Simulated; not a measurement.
# NaBeH3: one candidate of a structure search, part 2 of 2

Where does this trial cell of NaBeH3 go when cell and atoms are let free?

DFT PBE, scalar-relativistic, plane waves, PAW. The steps go on from the part before.

## (4) Final relaxation

The end of the coarse run is made exact in the group found at a tolerance of 0.06 Å and reduced to its primitive cell.

input.yaml

```yaml
crystal:
  lattice:
    - [1.7890432572, 1.0329046062, 4.2062268845]
    - [-1.7890432572, 1.0329046062, 4.2062268845]
    - [0.0, -2.0658092123, 4.2062268845]
  atoms:
    - { symbol: Na, position: [0.0, 0.0, 0.0] }
    - { symbol: Be, position: [0.5, 0.5, 0.5] }
    - { symbol: H, position: [0.0, 0.0, 0.5] }
    - { symbol: H, position: [0.5, 0.0, 0.0] }
    - { symbol: H, position: [0.0, 0.5, 0.0] }
basis:
  ecutwfc: 420
kpoints:
  mp_grid: { grid: [12, 12, 12] }
hamiltonian:
  xc: pbe
scf:
  occupations: { method: gaussian, width: 0.1 }
output:
  forces: true
  stress: true
  eigenvalues: true
relax:
  adjacent_minimum: "off"
  f_tol: 0.01
  max_steps: 80
  cell: { stress_tol: 0.05 }
```

Command:

```bash
dft run input.yaml --threads 1 --pin off --max-ram 2048MiB --backend cpu --events-out ev --progress --plain --runs-dir out
```

The log of the run:

```text
Warning: RAYON_NUM_THREADS=1 ignored (pool sized by the plan → 1); use --threads N
Engine: dft, aarch64-unknown-linux-gnu
Pseudopotentials: kind: paw
Pseudopotential: Na, paw, valence charge 9, recommended cutoff 420 eV (normal), Na.paw
Pseudopotential: Be, paw, valence charge 2, recommended cutoff 420 eV (normal), Be.paw
Pseudopotential: H, paw, valence charge 1, recommended cutoff 420 eV (normal), H.paw
Functional definition: PBE
  parameter kappa = 0.804
  parameter beta = 0.06672455060314922
  exchange = pbe_x(kappa = kappa, mu = beta*pi^2/3)
  correlation = pbe_c(beta = beta)
Crystal: 5 atoms, lattice volume = 46.636 Å³
Basis set: ecut = 420 eV, 909 PW (Γ), exchange–correlation on 64×64×64 points (8 copies of the dense FFT grid, shifted against one another)
Bands: 12, of which v1, the nominal top of the filled ones, is band 7 counted from 1 (6 counted from 0)
Symmetry: 12 space group operations
Space group: R-3m (ITA 166), of the structure as read, at distance tolerance 3.6e-5 Å
k-points: 189 of 1728
Non-local potential: Na, projectors of the file, l = 0: 3, l = 1: 2, l = 2: 1
Non-local potential: Be, projectors of the file, l = 0: 2, l = 1: 2, l = 2: 1
Non-local potential: H, projectors of the file, l = 0: 2, l = 1: 1
PAW form: soft (Blöchl's): semilocal exchange-correlation on the pseudo side does not see the compensation charge
PAW one-centre angular grid: Na, 110 points (default); XC on 64 Gauss nodes
PAW one-centre angular grid: Be, 110 points (default); XC on 64 Gauss nodes
PAW one-centre angular grid: H, 110 points (default); XC on 64 Gauss nodes
Initial density: superposition of atomic densities (neutral atoms: chi_scale 0, normalization atom), corrected by the library's trained network
Initial wavefunctions: pseudopotential atomic-orbital guess
Functional: x = pbe(κ = 0.804, μ = 0.2195149727645171), c = pbe(β = 0.06672455060314922)
SCF iter   1: F=—  HF=-1623.871634 eV  |F-HF|=—  |Δ(HF+E_count)|=         —  Δρ=6.47e-3  dr2=3.65e-2  ethr=1.77e-3  ⟨swp⟩=5.7  Hψ=13840  notcnv=0
preconditioner: auto → none  [metal: Δε(μ)=0.012 eV  Ē_g=9.390 eV  σ=0.100 eV  W_gap=0.07  n_scr=8 (ndim 8)  ℏωp=13.3 eV  f_vac=0.000  D(μ)=1.02/eV (n_scr^D=2)  sad-step TF]
SCF iter   2: F=—  HF=-1623.866447 eV  |F-HF|=—  |Δ(HF+E_count)|=   5.19e-3  Δρ=3.94e-3  dr2=1.55e-2  ethr=2.61e-4  ⟨swp⟩=1.0  Hψ=3780  notcnv=0
SCF iter   3: F=—  HF=-1623.862703 eV  |F-HF|=—  |Δ(HF+E_count)|=   3.74e-3  Δρ=7.47e-4  dr2=1.69e-4  ethr=1.10e-4  ⟨swp⟩=2.0  Hψ=2449  notcnv=0
SCF iter   4: F=—  HF=-1623.862623 eV  |F-HF|=—  |Δ(HF+E_count)|=   7.99e-5  Δρ=2.09e-4  dr2=9.18e-6  ethr=1.21e-6  ⟨swp⟩=2.0  Hψ=3419  notcnv=0
SCF iter   5: F=—  HF=-1623.862625 eV  |F-HF|=—  |Δ(HF+E_count)|=   1.95e-6  Δρ=5.24e-5  dr2=8.19e-7  ethr=6.56e-8  ⟨swp⟩=2.9  Hψ=3546  notcnv=0  defer=7
SCF iter   6: F=-1623.862624 eV  HF=-1623.862624 eV  |F-HF|=3.29e-8  |Δ(HF+E_count)|=   8.31e-8  Δρ=1.21e-5  dr2=5.08e-8  ethr=7.14e-10  ⟨swp⟩=7.0  Hψ=10023  notcnv=0
SCF 1 converged in 6 iterations: F = -1623.862624 eV  dr2 = 5.08e-8
relax step   1: F+E_penalty+E_count = -1623.86262444 eV  Δ(F+E_penalty+E_count) = +0.000e0 eV  max|allowed force component| = 6.837e-31 eV/Å  Δτ_max = 0.0000 Å  P = -0.464 GPa  Ω = 46.636 Å³  (6 SCF iters, dr2 threshold 1.00e-7 eV, accepted)
Crystal: 5 atoms, lattice volume = 46.557 Å³
Basis set: ecut = 420 eV, 903 PW (Γ), exchange–correlation on 64×64×64 points (8 copies of the dense FFT grid, shifted against one another)
Initial density: handed on by an earlier stage of this run
Initial wavefunctions: those handed on with the density
iter 1 solved again at ethr=1.14e-5 eV; its pass at ethr=3.10e-3 eV (dr2=1.59e-3 eV) is discarded
SCF iter   1: F=—  HF=-1623.872577 eV  |F-HF|=—  |Δ(HF+E_count)|=         —  Δρ=1.21e-3  dr2=1.52e-3  ethr=1.14e-5  ⟨swp⟩=1.3  Hψ=15875  notcnv=0
preconditioner: auto → none  [metal: Δε(μ)=0.020 eV  Ē_g=9.334 eV  σ=0.100 eV  W_gap=0.11  n_scr=8 (ndim 8)  ℏωp=13.3 eV  f_vac=0.000  D(μ)=0.87/eV (n_scr^D=2)]
SCF iter   2: F=—  HF=-1623.872233 eV  |F-HF|=—  |Δ(HF+E_count)|=   3.44e-4  Δρ=5.23e-4  dr2=7.79e-5  ethr=1.08e-5  ⟨swp⟩=1.9  Hψ=2594  notcnv=0
SCF iter   3: F=—  HF=-1623.872233 eV  |F-HF|=—  |Δ(HF+E_count)|=   3.43e-7  Δρ=2.41e-4  dr2=1.82e-5  ethr=5.56e-7  ⟨swp⟩=1.1  Hψ=2286  notcnv=0
SCF iter   4: F=-1623.872242 eV  HF=-1623.872242 eV  |F-HF|=1.20e-7  |Δ(HF+E_count)|=   8.29e-6  Δρ=2.16e-5  dr2=1.08e-7  ethr=3.57e-9  ⟨swp⟩=3.4  Hψ=9075  notcnv=0
SCF 2 converged in 4 iterations: F = -1623.872242 eV  dr2 = 1.08e-7
relax step   2: F+E_penalty+E_count = -1623.87224154 eV  Δ(F+E_penalty+E_count) = -9.617e-3 eV  max|allowed force component| = 8.546e-31 eV/Å  Δτ_max = 0.0000 Å  P = -0.081 GPa  Ω = 46.557 Å³  energy of the carried Pulay correction = -5.991e-5 eV  (4 SCF iters, dr2 threshold 5.00e-7 eV, accepted)
Crystal: 5 atoms, lattice volume = 46.640 Å³
iter 1 solved again at ethr=4.78e-6 eV; its pass at ethr=3.10e-3 eV (dr2=6.69e-4 eV) is discarded
SCF iter   1: F=—  HF=-1623.873449 eV  |F-HF|=—  |Δ(HF+E_count)|=         —  Δρ=7.53e-4  dr2=6.67e-4  ethr=4.78e-6  ⟨swp⟩=2.0  Hψ=15811  notcnv=0
preconditioner: auto → none  [metal: Δε(μ)=0.006 eV  Ē_g=9.339 eV  σ=0.100 eV  W_gap=0.03  n_scr=8 (ndim 8)  ℏωp=13.3 eV  f_vac=0.000  D(μ)=0.99/eV (n_scr^D=2)]
SCF iter   2: F=—  HF=-1623.873282 eV  |F-HF|=—  |Δ(HF+E_count)|=   1.67e-4  Δρ=2.90e-4  dr2=2.71e-5  ethr=4.76e-6  ⟨swp⟩=1.9  Hψ=2621  notcnv=0
SCF iter   3: F=—  HF=-1623.873258 eV  |F-HF|=—  |Δ(HF+E_count)|=   2.40e-5  Δρ=1.27e-4  dr2=4.87e-6  ethr=1.94e-7  ⟨swp⟩=1.6  Hψ=2556  notcnv=0
SCF iter   4: F=-1623.873261 eV  HF=-1623.873261 eV  |F-HF|=8.30e-8  |Δ(HF+E_count)|=   2.57e-6  Δρ=2.38e-5  dr2=1.27e-7  ethr=3.57e-9  ⟨swp⟩=3.1  Hψ=7920  notcnv=0
SCF 3 converged in 4 iterations: F = -1623.873261 eV  dr2 = 1.27e-7
relax step   3: F+E_penalty+E_count = -1623.87326051 eV  Δ(F+E_penalty+E_count) = -1.019e-3 eV  max|allowed force component| = 1.735e-30 eV/Å  Δτ_max = 0.0000 Å  P = +0.003 GPa  Ω = 46.640 Å³  energy of the carried Pulay correction = -1.713e-4 eV  (4 SCF iters, dr2 threshold 5.00e-7 eV, accepted)
Initial wavefunctions: pseudopotential atomic-orbital guess (no wavefunctions were taken with the density)
iter 1 solved again at ethr=7.95e-8 eV; its pass at ethr=3.10e-3 eV (dr2=1.11e-5 eV) is discarded
SCF iter   1: F=—  HF=-1623.873314 eV  |F-HF|=—  |Δ(HF+E_count)|=         —  Δρ=2.08e-4  dr2=7.84e-7  ethr=7.95e-8  ⟨swp⟩=3.1  Hψ=19833  notcnv=0
preconditioner: auto → none  [metal: Δε(μ)=0.012 eV  Ē_g=9.349 eV  σ=0.100 eV  W_gap=0.07  n_scr=8 (ndim 8)  ℏωp=13.3 eV  f_vac=0.000  D(μ)=0.95/eV (n_scr^D=2)]
SCF iter   2: F=—  HF=-1623.873495 eV  |F-HF|=—  |Δ(HF+E_count)|=   1.81e-4  Δρ=1.03e-4  dr2=2.05e-7  ethr=5.60e-9  ⟨swp⟩=2.2  Hψ=3138  notcnv=0
SCF iter   3: F=—  HF=-1623.873559 eV  |F-HF|=—  |Δ(HF+E_count)|=   6.37e-5  Δρ=2.90e-5  dr2=2.60e-8  ethr=1.46e-9  ⟨swp⟩=2.0  Hψ=2825  notcnv=0
SCF iter   4: F=—  HF=-1623.873564 eV  |F-HF|=—  |Δ(HF+E_count)|=   5.17e-6  Δρ=1.79e-6  dr2=3.15e-10  ethr=1.86e-10  ⟨swp⟩=2.0  Hψ=3013  notcnv=0
SCF iter   5: F=-1623.873564 eV  HF=-1623.873564 eV  |F-HF|=1.26e-10  |Δ(HF+E_count)|=   1.30e-8  Δρ=3.96e-7  dr2=3.84e-11  ethr=1.00e-12  ⟨swp⟩=4.1  Hψ=6994  notcnv=0
SCF 4 converged in 5 iterations: F = -1623.873564 eV  dr2 = 3.84e-11
relax step   4: F+E_penalty+E_count = -1623.87356401 eV  Δ(F+E_penalty+E_count) = -3.035e-4 eV  max|allowed force component| = 8.152e-31 eV/Å  Δτ_max = 0.0000 Å  P = +0.011 GPa  Ω = 46.640 Å³  stress off target by 6.86e-2 GPa  SCF on the basis re-selected at this cell (its energy is not comparable with the rows above)  (5 SCF iters)
basis re-selected at this cell: Δ(F+E_penalty+E_count) = -3.035e-4 eV, ΔP = +0.008 GPa vs the last step (what re-selecting the basis moved, of the pressure what is left beyond the Pulay correction that the steps carried, after the strain that the cell walked since its last selection, with what the two solves' SCF thresholds leave and, on support functions, any second-order correction that the steps lacked; it is no measure of the basis error at this ecutwfc). This SCF's stress stands 6.86e-2 GPa from its target on what of the cell is left free (relax.cell.stress_tol is 5.00e-2 GPa) and its largest allowed force component is 8.15e-31 eV/Å (relax.f_tol is 1.00e-2 eV/Å): not within both, so this SCF does not close the relaxation
Crystal: 5 atoms, lattice volume = 46.683 Å³
iter 1 solved again at ethr=1.58e-7 eV; its pass at ethr=3.10e-3 eV (dr2=2.21e-5 eV) is discarded
SCF iter   1: F=—  HF=-1623.873576 eV  |F-HF|=—  |Δ(HF+E_count)|=         —  Δρ=1.34e-4  dr2=2.15e-5  ethr=1.58e-7  ⟨swp⟩=2.2  Hψ=14480  notcnv=0
preconditioner: auto → none  [metal: Δε(μ)=0.021 eV  Ē_g=9.343 eV  σ=0.100 eV  W_gap=0.12  n_scr=8 (ndim 8)  ℏωp=13.3 eV  f_vac=0.000  D(μ)=0.98/eV (n_scr^D=2)]
SCF iter   2: F=—  HF=-1623.873546 eV  |F-HF|=—  |Δ(HF+E_count)|=   3.09e-5  Δρ=4.09e-5  dr2=6.67e-7  ethr=1.54e-7  ⟨swp⟩=1.9  Hψ=2659  notcnv=0
SCF iter   3: F=—  HF=-1623.873545 eV  |F-HF|=—  |Δ(HF+E_count)|=   3.98e-7  Δρ=1.47e-5  dr2=6.24e-8  ethr=4.76e-9  ⟨swp⟩=2.5  Hψ=3305  notcnv=0
SCF iter   4: F=-1623.873545 eV  HF=-1623.873545 eV  |F-HF|=9.91e-11  |Δ(HF+E_count)|=   4.30e-8  Δρ=3.48e-6  dr2=2.80e-9  ethr=8.39e-11  ⟨swp⟩=4.0  Hψ=6360  notcnv=0
SCF 5 converged in 4 iterations: F = -1623.873545 eV  dr2 = 2.80e-9
relax step   5: F+E_penalty+E_count = -1623.87354522 eV  Δ(F+E_penalty+E_count) = +1.879e-5 eV  max|allowed force component| = 1.104e-30 eV/Å  Δτ_max = 0.0000 Å  P = -0.008 GPa  Ω = 46.683 Å³  energy of the carried Pulay correction = -3.518e-5 eV  (4 SCF iters, dr2 threshold 1.18e-8 eV, accepted)
Basis set: ecut = 420 eV, 903 PW (Γ), exchange–correlation on 72×72×72 points (8 copies of the dense FFT grid, shifted against one another)
iter 1 solved again at ethr=8.65e-8 eV; its pass at ethr=3.10e-3 eV (dr2=1.21e-5 eV) is discarded
SCF iter   1: F=—  HF=-1623.873578 eV  |F-HF|=—  |Δ(HF+E_count)|=         —  Δρ=5.34e-6  dr2=3.84e-9  ethr=8.65e-8  ⟨swp⟩=3.0  Hψ=19685  notcnv=0
preconditioner: auto → none  [metal: Δε(μ)=0.018 eV  Ē_g=9.345 eV  σ=0.100 eV  W_gap=0.10  n_scr=8 (ndim 8)  ℏωp=13.3 eV  f_vac=0.000  D(μ)=0.97/eV (n_scr^D=2)]
SCF iter   2: F=—  HF=-1623.873578 eV  |F-HF|=—  |Δ(HF+E_count)|=   7.55e-7  Δρ=2.37e-6  dr2=8.73e-10  ethr=2.74e-11  ⟨swp⟩=2.4  Hψ=3808  notcnv=0
SCF iter   3: F=—  HF=-1623.873578 eV  |F-HF|=—  |Δ(HF+E_count)|=   2.34e-9  Δρ=8.38e-7  dr2=1.33e-10  ethr=6.23e-12  ⟨swp⟩=2.0  Hψ=2830  notcnv=0
SCF iter   4: F=-1623.873578 eV  HF=-1623.873578 eV  |F-HF|=9.78e-12  |Δ(HF+E_count)|=  2.20e-10  Δρ=1.33e-7  dr2=3.36e-12  ethr=1.00e-12  ⟨swp⟩=4.2  Hψ=6584  notcnv=0
SCF 6 converged in 4 iterations: F = -1623.873578 eV  dr2 = 3.36e-12
relax step   6: F+E_penalty+E_count = -1623.87357849 eV  Δ(F+E_penalty+E_count) = -3.327e-5 eV  max|allowed force component| = 8.940e-31 eV/Å  Δτ_max = 0.0000 Å  P = -0.008 GPa  Ω = 46.683 Å³  stress off target by 1.03e-2 GPa  SCF on the basis re-selected at this cell (its energy is not comparable with the rows above)  (4 SCF iters)
basis re-selected at this cell: Δ(F+E_penalty+E_count) = -3.327e-5 eV, ΔP = -0.000 GPa vs the last step (what re-selecting the basis moved, of the pressure what is left beyond the Pulay correction that the steps carried, after the strain that the cell walked since its last selection, with what the two solves' SCF thresholds leave and, on support functions, any second-order correction that the steps lacked; it is no measure of the basis error at this ecutwfc). The dense FFT grid was sized anew with the basis: this SCF ran on 36×36×36 points, the steps before it on 32×32×32, so part of this shift can come from that change (see relax.cell in the input reference). This SCF's stress stands 1.03e-2 GPa from its target on what of the cell is left free (relax.cell.stress_tol is 5.00e-2 GPa) and its largest allowed force component is 8.94e-31 eV/Å (relax.f_tol is 1.00e-2 eV/Å): within both
SCF converged after 4 iterations
Free energy (F): -1623.873578 eV
Harris-Foulkes:  -1623.873578 eV  (|F-HF|=9.78e-12)
Internal energy: -1623.868733 eV  (E = F + TS)
E sigma→0 (E₀):  -1623.871156 eV
Entropy (-TS):   -0.004845 eV (-0.969 meV/atom)
Fermi energy:    3.136622 eV
--- Per-component energies (eV) ---
  E_band       = -229.224726
  E_kinetic    = 177.902337
  E_local      = -1398.708658  (includes V_loc(G=0)·N_el)
  E_nonlocal   = 123.912681
  E_hartree    = 506.875123
  E_xc         = -83.835190
  E_vxc        = -103.441551  (∫ρ·V_xc dr)
  E_paw        = -323.845184  (= ΣΔE_a)
  E_vpaw       = -42.636499  (= ΣTr[D̂ρ^β])
  E_aug_tail   = -0.003275  (compensation charges beyond the density's cutoff)
  E_ewald      = -626.166567
  E_smearing   = -0.004845  (= −TS)
  E_closure    = -0.000000  (closes the sum)
  Σ components = -1623.873578   (vs F -1623.873578, Δ=0.00e0)
--- Forces (eV/Å), atoms counted from 1 ---
  atom   1  Na     0.00000000     0.00000000    -0.00000000
  atom   2  Be     0.00000000    -0.00000000     0.00000000
  atom   3  H      0.00000000     0.00000000     0.00000000
  atom   4  H      0.00000000     0.00000000     0.00000000
  atom   5  H      0.00000000     0.00000000     0.00000000
  max |Σ_I F_I| component: 1.84e-30 eV/Å
--- Stress (GPa, compression-positive) ---
       -0.010342       0.000000       0.000000
        0.000000      -0.010342       0.000000
        0.000000       0.000000      -0.002105
  P = ⅓ Tr σ = -0.0076 GPa (-0.076 kbar)
--- Band table (eV; the first three rows and the last of 189) ---
  k-point 0: bands = ["-49.0553", "-20.9771", "-20.9771", "-20.9523", "-6.4217", "3.8270", "4.2614", "5.3649", "5.3649", "7.7888", "7.7888", "13.4577"]
  k-point 1: bands = ["-49.0551", "-20.9807", "-20.9779", "-20.9519", "-6.3248", "3.7203", "4.4092", "4.7216", "4.9401", "8.1364", "8.4001", "13.1231"]
  k-point 2: bands = ["-49.0546", "-20.9905", "-20.9802", "-20.9507", "-6.0365", "3.0006", "3.7548", "4.2083", "5.1450", "8.4684", "9.6818", "11.6131"]
  k-point 188: bands = ["-49.0552", "-20.9774", "-20.9774", "-20.9613", "-6.0621", "0.4440", "5.3949", "5.3949", "7.5967", "7.5967", "10.5707", "11.7819"]
--- Relaxed structure (4 steps of the walk, 4 accepted, 2 SCFs on fresh bases) ---
  F+E_penalty+E_count = -1623.87357849 eV   max|allowed force component| = 8.940e-31 eV/Å   (the final SCF, on the basis selected at the relaxed cell)
  cell:  # Å, volume = 46.6826 Å³
    - [1.7631648948395635, 1.0179637266784969, 4.334897125418026]
    - [-1.7631648948395635, 1.0179637266784969, 4.334897125418026]
    - [2.3326950520171244e-34, -2.0359274533054643, 4.3348971254301265]
  atoms:
    - { symbol: Na, position: [2.947788854242935e-35, -1.6049678721459484e-35, 4.988489779025163e-37] }
    - { symbol: Be, position: [0.4999999999999999, 0.4999999999999999, 0.49999999999999994] }
    - { symbol: H, position: [-2.7755575615628914e-17, -2.7755575615628914e-17, 0.5] }
    - { symbol: H, position: [0.5, 0.0, 0.0] }
    - { symbol: H, position: [0.0, 0.5, 0.0] }
```

Wall time 38 s (1 thread of Arm Neoverse V1, shared host); peak memory 0.41 GiB.

The steps of the relaxation:

```
step  energy from step 1 (eV/cell)  largest force component (eV/Å)  pressure (GPa)  volume (Å³)
   1                        0.0000                          0.0000           -0.46        46.64
   2                       -0.0096                          0.0000           -0.08        46.56
   3                       -0.0106                          0.0000            0.00        46.64
   4                       -0.0109                          0.0000            0.01        46.64
   5                       -0.0109                          0.0000           -0.01        46.68
   6                       -0.0110                          0.0000           -0.01        46.68
```

Step 1 is the start. Steps 4, 6 each repeat the geometry before them on a plane-wave basis chosen anew, so the energy can jump there without any move.

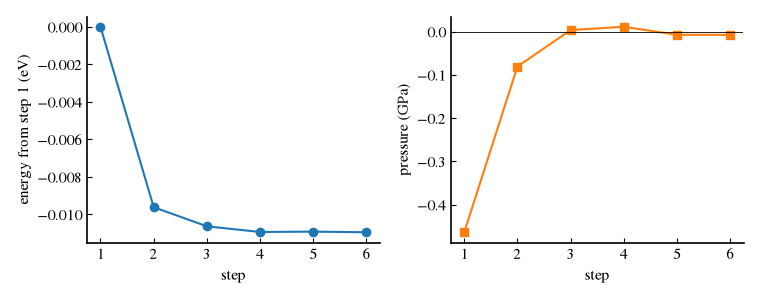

Energy and pressure along the relaxation.

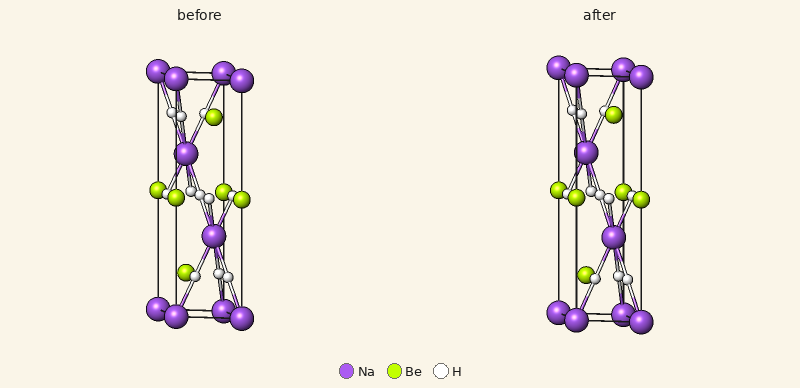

Before and after, at one scale.

Lengths and angles in the start's conventional setting:

|  | before | after | change |
| --- | --- | --- | --- |
| a (Å) | 3.578 | 3.526 | -1.4 % |
| b (Å) | 3.578 | 3.526 | -1.4 % |
| c (Å) | 12.619 | 13.005 | +3.1 % |
| volume (Å³/atom) | 9.33 | 9.34 | +0.1 % |
| shortest distance (Å) | 1.789 | 1.763 | -1.4 % |
| space group (0.01 Å) | R-3m | R-3m | same |

The run keeps the 12 symmetry operations of the start, so it could not have lowered the symmetry.

## (5) Results

The summary covers parts 1 to 2. Changes of volume or cell count from the first structure of part 1.

| quantity | value |
| --- | --- |
| symmetry at the end (tolerance 0.05 Å) | space group R-3m (No. 166) |
| conventional cell | a = 3.526 Å, b = 3.526 Å, c = 13.005 Å, α = 90.00°, β = 90.00°, γ = 120.00° |
| volume | 9.34 Å³/atom |
| energy over the elements (uncorrected; H, N, O, F and Cl as molecules) | +0.59 eV/atom |
| gap on the mesh | none (metal) |

In words: The space group R-3m (No. 166) is kept, and the volume per atom grows by 24.7 % from the first guess. With a positive formation energy it can't be a ground state. No finished test with a distortion of lower symmetry is shown, so the end may be a saddle point.
